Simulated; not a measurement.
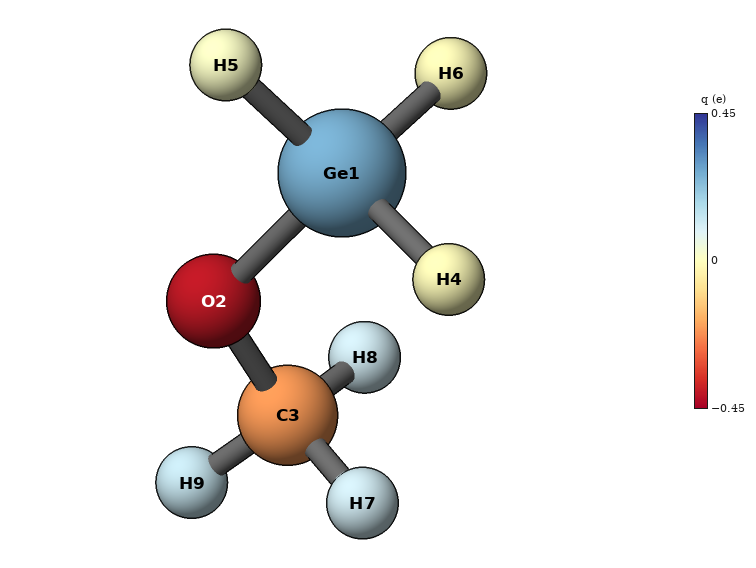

Atoms are coloured by their Mulliken charges. The geometry was computed by an optimisation with PBE0-D4/def2-TZVP. Level of theory: RKS PBE0-D4/def2-TZVP.

List the Mulliken charges.

```json
{"atom": "Ge1", "value (e)": "0.26"}
{"atom": "O2", "value (e)": "−0.40"}
{"atom": "C3", "value (e)": "−0.20"}
{"atom": "H4", "value (e)": "−0.01"}
{"atom": "H5", "value (e)": "0.01"}
{"atom": "H6", "value (e)": "−0.01"}
{"atom": "H7", "value (e)": "0.11"}
{"atom": "H8", "value (e)": "0.11"}
{"atom": "H9", "value (e)": "0.13"}
```

Mulliken values depend strongly on the basis set and can even reverse the polarity of a bond.

Run time: a run of the PBE0-D4/def2-TZVP vibrational analysis behind this (9 atoms in its input) needed 63 s on 4 threads of Arm Neoverse V1. The host was shared, so the time is rough. The program was a development build.
